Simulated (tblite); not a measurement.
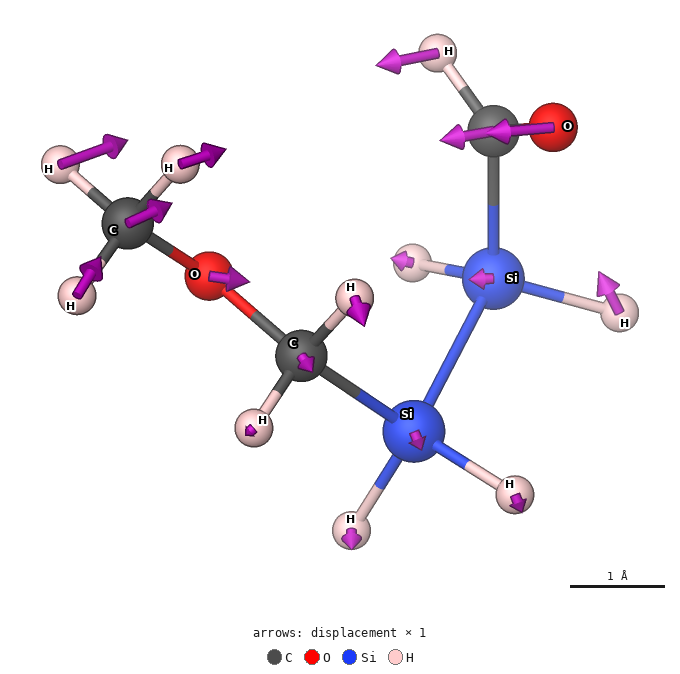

This is a relaxation of C₃H₁₀O₂Si₂. The starting structure is drawn; purple arrows show the displacements, at their true length. The two geometries are superimposed by the best rigid fit.

Style: ball-and-stick. Shown from a free direction.

Method: GFN2-xTB geometry optimisation, gas phase in tblite 0.8.0. 

### Describe the change and its energy.

The atom that moves furthest after the best rigid fit is an H atom (0.91 Å). Largest moves by element: H 0.91 Å, O 0.79 Å, C 0.63 Å, Si 0.28 Å. Among the contacts that change: C–Si 1.860 → 1.913 Å, C–Si 1.875 → 1.920 Å, H–Si 1.498 → 1.470 Å, C–O 1.446 → 1.421 Å. Bond angles that change, for instance: O–C–Si 115.8° → 102.9°, C–Si–Si 107.7° → 99.0°, Si–Si–H 111.2° → 119.5°. After 119 geometry steps the energy has fallen by 33.5 kJ/mol. The run took 1.4 s on 1 thread of Arm Neoverse N1 (shared host).
